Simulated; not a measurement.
# Atoms in Ca₂Si

Ca₂Si, tetragonal, space group P4₂/mnm (No. 136), a = 6.604 Å and c = 4.715 Å. This is the relaxed structure, by PBEsol.

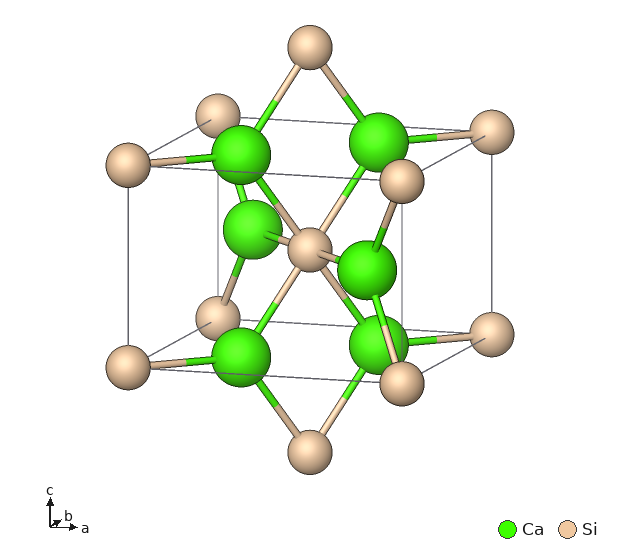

Thin lines mark the conventional cell. Atoms beyond the cell are drawn where they complete the neighbours of those inside.

Around each Ca lie three Si, 2.90–2.95 Å away. Each Si is bound to six Ca. Taken together, the bonds run through the whole crystal in three dimensions.

With 2 formula units in a cell of 205.6 Å³ the density is 1.75 g/cm³. This arrangement was built for the calculation; it isn't taken from a measured crystal.

Run time: 10 s on 8 threads of Arm Neoverse V2, shared host (cell relaxation, PBEsol, Ca2Si, 6 atoms, k-mesh 6×6×8, cutoff 420 eV).
